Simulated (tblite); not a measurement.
## Geometry relaxation, with input and output: C$_{4}$H$_{5}$NSi (part 2 of 2)

C$_{4}$H$_{5}$NSi, SMILES C#C[SiH2]CC#N; GFN2-xTB geometry optimisation, gas phase (tblite 0.8.0). It belongs to a series of runs on one base structure; here: H on Si replaced by CH2CN.

Geometry of the input (Å):
```
C  2.4411  1.5547  -0.9641
C  1.6508  0.8746  -0.3680
Si 0.4509  -0.2094  0.5930
C  -1.2009  -0.2842  -0.2835
C  -2.1563  -1.1294  0.4621
N  -2.9268  -1.7883  1.0202
H  3.1276  2.1700  -1.4998
H  0.2772  0.3620  1.9579
H  1.0234  -1.5711  0.7269
H  -1.0679  -0.6922  -1.2816
H  -1.6136  0.7161  -0.3890
```

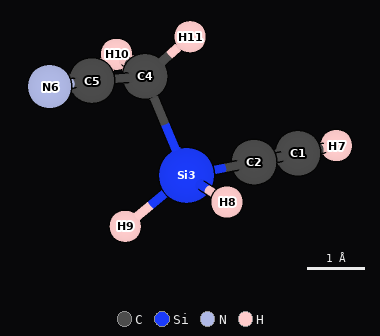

**Figure 1.** The geometry at step 37 of the log (ball-and-stick view, seen at a tilt; atoms are numbered from 1 in the order of the input).

### Trajectory as extended XYZ, continued
```
11
Properties=species:S:1:pos:R:3:forces:R:3 step=26 energy=-425.64560
C     2.3706    1.5299   -0.9623   -0.0080  -0.0030   0.0040
C     1.6057    0.8395   -0.3426    0.0290   0.0050   0.0070
Si    0.4840   -0.2344    0.6588   -0.0230  -0.0160   0.0170
C    -1.1846   -0.2694   -0.2995   -0.0160  -0.0140   0.0110
C    -2.1208   -1.0822    0.4066   -0.0030   0.0030  -0.0070
N    -2.8386   -1.7425    1.0064   -0.0080   0.0070  -0.0170
H     3.0352    2.1359   -1.5077    0.0040   0.0170  -0.0260
H     0.2666    0.3599    1.9786    0.0040   0.0180   0.0130
H     1.0244   -1.5924    0.7342    0.0150  -0.0140  -0.0080
H    -1.0439   -0.6798   -1.3014   -0.0030   0.0130   0.0110
H    -1.5932    0.7383   -0.3971    0.0090  -0.0150  -0.0060
11
Properties=species:S:1:pos:R:3:forces:R:3 step=27 energy=-425.64570
C     2.3698    1.5300   -0.9628   -0.0110  -0.0060   0.0060
C     1.6062    0.8390   -0.3417    0.0280   0.0050   0.0060
Si    0.4833   -0.2350    0.6595    0.0060  -0.0050   0.0160
C    -1.1840   -0.2693   -0.2993   -0.0090  -0.0080   0.0060
C    -2.1200   -1.0817    0.4063   -0.0150  -0.0040  -0.0030
N    -2.8383   -1.7418    1.0055   -0.0150   0.0000  -0.0090
H     3.0339    2.1362   -1.5092   -0.0050   0.0080  -0.0170
H     0.2662    0.3593    1.9795    0.0040   0.0160   0.0100
H     1.0241   -1.5931    0.7349    0.0130  -0.0110  -0.0080
H    -1.0435   -0.6787   -1.3010    0.0020   0.0020  -0.0030
H    -1.5922    0.7379   -0.3977    0.0030   0.0030  -0.0020
11
Properties=species:S:1:pos:R:3:forces:R:3 step=28 energy=-425.64577
C     2.3696    1.5301   -0.9629   -0.0070  -0.0030   0.0030
C     1.6069    0.8389   -0.3411    0.0210   0.0010   0.0090
Si    0.4829   -0.2355    0.6601    0.0230   0.0030   0.0120
C    -1.1841   -0.2696   -0.2991    0.0010  -0.0010   0.0020
C    -2.1201   -1.0816    0.4061   -0.0210  -0.0070  -0.0020
N    -2.8387   -1.7416    1.0049   -0.0200  -0.0050  -0.0050
H     3.0334    2.1366   -1.5101   -0.0130   0.0000  -0.0100
H     0.2663    0.3596    1.9800    0.0040   0.0130   0.0060
H     1.0244   -1.5936    0.7349    0.0100  -0.0070  -0.0080
H    -1.0435   -0.6782   -1.3008    0.0040  -0.0050  -0.0090
H    -1.5918    0.7376   -0.3980   -0.0020   0.0100   0.0010
11
Properties=species:S:1:pos:R:3:forces:R:3 step=29 energy=-425.64587
C     2.3691    1.5303   -0.9633    0.0000   0.0020  -0.0020
C     1.6083    0.8384   -0.3398    0.0090  -0.0060   0.0140
Si    0.4828   -0.2361    0.6612    0.0360   0.0110   0.0040
C    -1.1840   -0.2698   -0.2987    0.0140   0.0070  -0.0020
C    -2.1204   -1.0816    0.4058   -0.0230  -0.0080  -0.0030
N    -2.8395   -1.7414    1.0040   -0.0240  -0.0090  -0.0010
H     3.0322    2.1371   -1.5118   -0.0230  -0.0090   0.0000
H     0.2663    0.3600    1.9811    0.0040   0.0080   0.0000
H     1.0249   -1.5945    0.7349    0.0060   0.0010  -0.0060
H    -1.0431   -0.6774   -1.3007    0.0060  -0.0120  -0.0110
H    -1.5910    0.7375   -0.3985   -0.0050   0.0150   0.0070
11
Properties=species:S:1:pos:R:3:forces:R:3 step=30 energy=-425.64602
C     2.3677    1.5306   -0.9641    0.0080   0.0070  -0.0070
C     1.6107    0.8375   -0.3373   -0.0060  -0.0130   0.0190
Si    0.4836   -0.2370    0.6634    0.0380   0.0160  -0.0070
C    -1.1833   -0.2698   -0.2983    0.0240   0.0130  -0.0050
C    -2.1209   -1.0812    0.4049   -0.0210  -0.0050  -0.0040
N    -2.8411   -1.7408    1.0021   -0.0240  -0.0100   0.0000
H     3.0289    2.1378   -1.5152   -0.0300  -0.0170   0.0090
H     0.2660    0.3603    1.9831    0.0060   0.0020  -0.0080
H     1.0253   -1.5962    0.7354    0.0010   0.0110  -0.0030
H    -1.0420   -0.6762   -1.3008    0.0100  -0.0190  -0.0060
H    -1.5894    0.7377   -0.3992   -0.0050   0.0150   0.0150
11
Properties=species:S:1:pos:R:3:forces:R:3 step=32 energy=-425.64631
C     2.3631    1.5308   -0.9661    0.0050  -0.0010  -0.0020
C     1.6160    0.8350   -0.3306   -0.0140  -0.0080   0.0090
Si    0.4873   -0.2387    0.6686   -0.0020   0.0070  -0.0180
C    -1.1795   -0.2688   -0.2977    0.0090   0.0050  -0.0010
C    -2.1215   -1.0797    0.4022   -0.0010   0.0040  -0.0060
N    -2.8443   -1.7388    0.9970   -0.0140   0.0020  -0.0110
H     3.0180    2.1385   -1.5235   -0.0200  -0.0100   0.0060
H     0.2650    0.3594    1.9878    0.0120  -0.0060  -0.0170
H     1.0253   -1.6000    0.7378    0.0000   0.0210   0.0020
H    -1.0386   -0.6742   -1.3014    0.0180  -0.0170   0.0130
H    -1.5855    0.7392   -0.4000    0.0070   0.0040   0.0250
11
Properties=species:S:1:pos:R:3:forces:R:3 step=33 energy=-425.64640
C     2.3613    1.5305   -0.9667   -0.0020  -0.0080   0.0040
C     1.6173    0.8340   -0.3283   -0.0090   0.0000   0.0000
Si    0.4886   -0.2390    0.6699   -0.0220  -0.0020  -0.0120
C    -1.1778   -0.2682   -0.2976   -0.0060  -0.0030   0.0030
C    -2.1215   -1.0790    0.4010    0.0070   0.0060  -0.0040
N    -2.8453   -1.7379    0.9950   -0.0080   0.0070  -0.0170
H     3.0138    2.1383   -1.5260   -0.0080   0.0010  -0.0020
H     0.2649    0.3587    1.9889    0.0130  -0.0050  -0.0150
H     1.0251   -1.6007    0.7388    0.0030   0.0170   0.0030
H    -1.0369   -0.6740   -1.3013    0.0200  -0.0110   0.0180
H    -1.5840    0.7400   -0.3996    0.0130  -0.0010   0.0230
11
Properties=species:S:1:pos:R:3:forces:R:3 step=34 energy=-425.64651
C     2.3595    1.5301   -0.9672   -0.0090  -0.0140   0.0090
C     1.6184    0.8331   -0.3261   -0.0030   0.0090  -0.0110
Si    0.4895   -0.2394    0.6710   -0.0340  -0.0100  -0.0030
C    -1.1762   -0.2677   -0.2975   -0.0180  -0.0110   0.0080
C    -2.1215   -1.0783    0.3998    0.0110   0.0060  -0.0020
N    -2.8465   -1.7369    0.9926   -0.0050   0.0110  -0.0200
H     3.0093    2.1382   -1.5285    0.0040   0.0100  -0.0090
H     0.2651    0.3579    1.9897    0.0120  -0.0030  -0.0090
H     1.0251   -1.6010    0.7398    0.0060   0.0090   0.0030
H    -1.0348   -0.6742   -1.3009    0.0190  -0.0040   0.0180
H    -1.5823    0.7407   -0.3987    0.0160  -0.0050   0.0170
11
Properties=species:S:1:pos:R:3:forces:R:3 step=35 energy=-425.64664
C     2.3573    1.5295   -0.9677   -0.0140  -0.0170   0.0110
C     1.6197    0.8319   -0.3232    0.0000   0.0170  -0.0230
Si    0.4900   -0.2400    0.6722   -0.0330  -0.0140   0.0080
C    -1.1746   -0.2672   -0.2972   -0.0230  -0.0150   0.0120
C    -2.1217   -1.0773    0.3983    0.0110   0.0040   0.0010
N    -2.8485   -1.7356    0.9893   -0.0040   0.0120  -0.0210
H     3.0036    2.1381   -1.5318    0.0140   0.0160  -0.0130
H     0.2657    0.3572    1.9905    0.0090   0.0000  -0.0010
H     1.0253   -1.6011    0.7409    0.0090  -0.0010   0.0040
H    -1.0316   -0.6744   -1.3000    0.0140   0.0040   0.0140
H    -1.5797    0.7417   -0.3971    0.0160  -0.0060   0.0070
11
Properties=species:S:1:pos:R:3:forces:R:3 step=36 energy=-425.64676
C     2.3555    1.5289   -0.9682   -0.0120  -0.0120   0.0060
C     1.6208    0.8310   -0.3208   -0.0060   0.0170  -0.0280
Si    0.4897   -0.2408    0.6733   -0.0150  -0.0110   0.0140
C    -1.1736   -0.2672   -0.2966   -0.0140  -0.0120   0.0120
C    -2.1221   -1.0767    0.3970    0.0050   0.0010   0.0020
N    -2.8511   -1.7344    0.9858   -0.0060   0.0080  -0.0160
H     2.9988    2.1384   -1.5350    0.0150   0.0130  -0.0080
H     0.2667    0.3569    1.9910    0.0050   0.0020   0.0080
H     1.0261   -1.6011    0.7418    0.0090  -0.0090   0.0050
H    -1.0284   -0.6747   -1.2989    0.0080   0.0090   0.0070
H    -1.5770    0.7424   -0.3954    0.0110  -0.0050  -0.0020
11
Properties=species:S:1:pos:R:3:forces:R:3 step=37 energy=-425.64683
C     2.3547    1.5286   -0.9684   -0.0050  -0.0020  -0.0030
C     1.6212    0.8307   -0.3197   -0.0160   0.0090  -0.0230
Si    0.4893   -0.2414    0.6740    0.0060  -0.0050   0.0120
C    -1.1735   -0.2675   -0.2960    0.0010  -0.0050   0.0090
C    -2.1226   -1.0764    0.3964   -0.0030  -0.0010   0.0010
N    -2.8530   -1.7338    0.9837   -0.0110   0.0020  -0.0100
H     2.9966    2.1388   -1.5368    0.0090   0.0040   0.0010
H     0.2675    0.3571    1.9914    0.0030   0.0020   0.0110
H     1.0268   -1.6012    0.7421    0.0070  -0.0100   0.0060
H    -1.0264   -0.6746   -1.2980    0.0030   0.0080   0.0020
H    -1.5752    0.7426   -0.3945    0.0060  -0.0030  -0.0050
11
Properties=species:S:1:pos:R:3:forces:R:3 step=39 energy=-425.64696
C     2.3537    1.5283   -0.9693    0.0100   0.0180  -0.0210
C     1.6205    0.8308   -0.3199   -0.0340  -0.0100  -0.0060
Si    0.4892   -0.2425    0.6756    0.0350   0.0090   0.0010
C    -1.1733   -0.2683   -0.2944    0.0270   0.0100   0.0010
C    -2.1236   -1.0764    0.3957   -0.0130  -0.0030  -0.0040
N    -2.8572   -1.7330    0.9798   -0.0170  -0.0070   0.0010
H     2.9943    2.1396   -1.5392   -0.0060  -0.0130   0.0170
H     0.2692    0.3576    1.9926    0.0020  -0.0010   0.0110
H     1.0287   -1.6019    0.7428    0.0030  -0.0040   0.0070
H    -1.0235   -0.6741   -1.2964   -0.0030   0.0010  -0.0030
H    -1.5724    0.7426   -0.3934   -0.0030   0.0010  -0.0030
11
Properties=species:S:1:pos:R:3:forces:R:3 step=40 energy=-425.64712
C     2.3518    1.5280   -0.9707    0.0170   0.0290  -0.0300
C     1.6188    0.8309   -0.3206   -0.0400  -0.0230   0.0070
Si    0.4902   -0.2437    0.6781    0.0450   0.0160  -0.0090
C    -1.1719   -0.2689   -0.2925    0.0400   0.0180  -0.0050
C    -2.1249   -1.0760    0.3945   -0.0190  -0.0040  -0.0060
N    -2.8623   -1.7317    0.9747   -0.0170  -0.0100   0.0060
H     2.9908    2.1404   -1.5421   -0.0150  -0.0230   0.0250
H     0.2710    0.3576    1.9948    0.0030  -0.0040   0.0090
H     1.0307   -1.6032    0.7445    0.0010   0.0030   0.0080
H    -1.0199   -0.6734   -1.2945   -0.0070  -0.0040  -0.0050
H    -1.5688    0.7427   -0.3921   -0.0080   0.0020  -0.0010
11
Properties=species:S:1:pos:R:3:forces:R:3 step=41 energy=-425.64733
C     2.3481    1.5274   -0.9732    0.0150   0.0330  -0.0310
C     1.6158    0.8309   -0.3216   -0.0330  -0.0290   0.0170
Si    0.4928   -0.2455    0.6821    0.0420   0.0200  -0.0160
C    -1.1686   -0.2694   -0.2895    0.0380   0.0190  -0.0090
C    -2.1265   -1.0751    0.3921   -0.0220  -0.0050  -0.0070
N    -2.8701   -1.7294    0.9662   -0.0100  -0.0080   0.0060
H     2.9842    2.1412   -1.5466   -0.0180  -0.0280   0.0280
H     0.2736    0.3570    1.9985    0.0060  -0.0070   0.0070
H     1.0335   -1.6052    0.7477    0.0000   0.0100   0.0090
H    -1.0139   -0.6725   -1.2917   -0.0090  -0.0080  -0.0060
H    -1.5632    0.7431   -0.3899   -0.0100   0.0030   0.0020
11
Properties=species:S:1:pos:R:3:forces:R:3 step=42 energy=-425.64749
C     2.3440    1.5270   -0.9756    0.0010   0.0230  -0.0190
C     1.6131    0.8306   -0.3223   -0.0120  -0.0210   0.0140
Si    0.4957   -0.2468    0.6858    0.0200   0.0140  -0.0130
C    -1.1649   -0.2693   -0.2871    0.0190   0.0110  -0.0090
C    -2.1278   -1.0740    0.3896   -0.0140  -0.0030  -0.0060
N    -2.8765   -1.7270    0.9585   -0.0030  -0.0030   0.0030
H     2.9774    2.1413   -1.5506   -0.0090  -0.0200   0.0180
H     0.2758    0.3559    2.0020    0.0090  -0.0070   0.0050
H     1.0356   -1.6069    0.7511    0.0030   0.0120   0.0090
H    -1.0087   -0.6718   -1.2895   -0.0080  -0.0060  -0.0050
H    -1.5583    0.7437   -0.3879   -0.0070   0.0020   0.0020
11
Properties=species:S:1:pos:R:3:forces:R:3 step=43 energy=-425.64755
C     2.3420    1.5268   -0.9765   -0.0120   0.0080  -0.0060
C     1.6121    0.8302   -0.3223    0.0050  -0.0080   0.0040
Si    0.4972   -0.2471    0.6870   -0.0010   0.0050  -0.0050
C    -1.1631   -0.2690   -0.2865    0.0000   0.0020  -0.0050
C    -2.1281   -1.0733    0.3884   -0.0020   0.0020  -0.0060
N    -2.8781   -1.7260    0.9559   -0.0020  -0.0020   0.0020
H     2.9746    2.1410   -1.5518    0.0030  -0.0070   0.0060
H     0.2765    0.3550    2.0033    0.0110  -0.0060   0.0050
H     1.0361   -1.6073    0.7527    0.0060   0.0090   0.0090
H    -1.0070   -0.6718   -1.2889   -0.0060  -0.0020  -0.0040
H    -1.5567    0.7441   -0.3872   -0.0020   0.0010   0.0000
11
Properties=species:S:1:pos:R:3:forces:R:3 step=44 energy=-425.64757
C     2.3414    1.5269   -0.9767   -0.0160   0.0010   0.0010
C     1.6122    0.8299   -0.3221    0.0110  -0.0010  -0.0020
Si    0.4975   -0.2470    0.6870   -0.0090  -0.0010   0.0010
C    -1.1627   -0.2688   -0.2868   -0.0080  -0.0030  -0.0030
C    -2.1280   -1.0731    0.3881    0.0000   0.0010  -0.0030
N    -2.8779   -1.7258    0.9558    0.0000   0.0010  -0.0010
H     2.9741    2.1406   -1.5517    0.0080  -0.0010   0.0000
H     0.2766    0.3546    2.0036    0.0110  -0.0050   0.0040
H     1.0360   -1.6071    0.7531    0.0070   0.0060   0.0080
H    -1.0070   -0.6719   -1.2891   -0.0040   0.0000  -0.0040
H    -1.5567    0.7442   -0.3871    0.0000   0.0000  -0.0010
11
Properties=species:S:1:pos:R:3:forces:R:3 step=46 energy=-425.64763
C     2.3390    1.5277   -0.9776   -0.0130  -0.0090   0.0090
C     1.6126    0.8289   -0.3217    0.0120   0.0090  -0.0090
Si    0.4975   -0.2468    0.6872   -0.0150  -0.0070   0.0090
C    -1.1623   -0.2685   -0.2873   -0.0150  -0.0070   0.0020
C    -2.1282   -1.0727    0.3871    0.0010  -0.0020   0.0030
N    -2.8780   -1.7254    0.9552    0.0040   0.0060  -0.0070
H     2.9736    2.1398   -1.5516    0.0110   0.0090  -0.0080
H     0.2780    0.3533    2.0047    0.0070  -0.0030   0.0020
H     1.0368   -1.6063    0.7549    0.0070   0.0010   0.0050
H    -1.0072   -0.6719   -1.2897   -0.0010   0.0040  -0.0020
H    -1.5564    0.7445   -0.3871    0.0020   0.0000  -0.0040
11
Properties=species:S:1:pos:R:3:forces:R:3 step=47 energy=-425.64766
C     2.3372    1.5283   -0.9784   -0.0040  -0.0090   0.0080
C     1.6126    0.8284   -0.3218    0.0060   0.0080  -0.0060
Si    0.4974   -0.2470    0.6878   -0.0090  -0.0060   0.0070
C    -1.1622   -0.2687   -0.2871   -0.0110  -0.0050   0.0020
C    -2.1289   -1.0726    0.3864    0.0000  -0.0020   0.0040
N    -2.8796   -1.7250    0.9536    0.0040   0.0050  -0.0060
H     2.9731    2.1396   -1.5521    0.0050   0.0080  -0.0070
H     0.2798    0.3527    2.0058    0.0040  -0.0010   0.0000
H     1.0381   -1.6059    0.7563    0.0050  -0.0010   0.0040
H    -1.0067   -0.6717   -1.2896   -0.0010   0.0030  -0.0010
H    -1.5555    0.7447   -0.3869    0.0000   0.0000  -0.0040
11
Properties=species:S:1:pos:R:3:forces:R:3 step=48 energy=-425.64768
C     2.3363    1.5285   -0.9789    0.0030  -0.0050   0.0040
C     1.6124    0.8282   -0.3220    0.0000   0.0030  -0.0010
Si    0.4974   -0.2472    0.6883   -0.0020  -0.0030   0.0020
C    -1.1622   -0.2690   -0.2867   -0.0030  -0.0010   0.0000
C    -2.1294   -1.0726    0.3861   -0.0010  -0.0010   0.0020
N    -2.8811   -1.7247    0.9522    0.0020   0.0020  -0.0030
H     2.9727    2.1397   -1.5526   -0.0010   0.0040  -0.0030
H     0.2810    0.3525    2.0066    0.0030  -0.0010   0.0000
H     1.0392   -1.6058    0.7572    0.0030  -0.0010   0.0030
H    -1.0061   -0.6715   -1.2893   -0.0010   0.0020  -0.0010
H    -1.5547    0.7446   -0.3867   -0.0020   0.0000  -0.0030
```

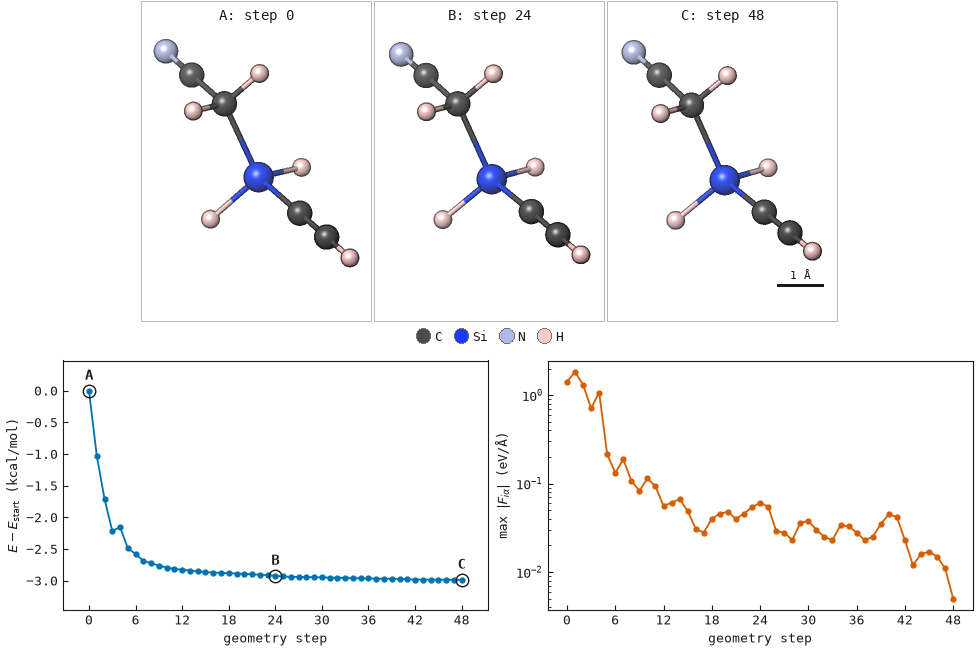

**Figure 2.** Frames of the relaxation (ball-and-stick view, seen at a tilt) above the curves, on which the letters mark them (steps are counted from 0).

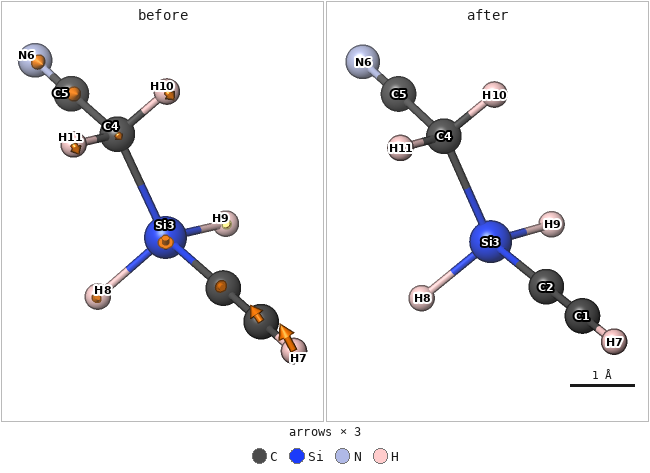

**Figure 3.** Before (left) and after (right) the relaxation, at one scale (ball-and-stick view, seen at a tilt). The orange arrows give the displacements, magnified 3 times. H7 moves most after the best rigid fit: 0.17 Å. Largest moves by element: H 0.17 Å, Si 0.11 Å, C 0.11 Å, N 0.10 Å. Among the contacts that change: Si3–C4 1.871 → 1.925 Å, C4–C5 1.478 → 1.426 Å, C2–Si3 1.881 → 1.849 Å, Si3–H8 1.490 → 1.464 Å. Among the angles that change: C2–Si3–C4 110.3° → 104.5°, H8–Si3–H9 108.3° → 113.1°. Over 48 geometry steps the energy falls by 2.99 kcal/mol. The largest force component goes from 1.4 to 0.005 eV/Å. (Atoms are counted from 1 in the order of the input.)

### Results in brief

- outcome: converged
- total energy: −425.6477 eV
- hardware: 1 CPU thread, shared host
- wall time: 0.67 s
- peak memory: 0.18 GiB

Hardware used: one thread of Intel Xeon at 2.5 GHz. The machine was shared with other jobs.
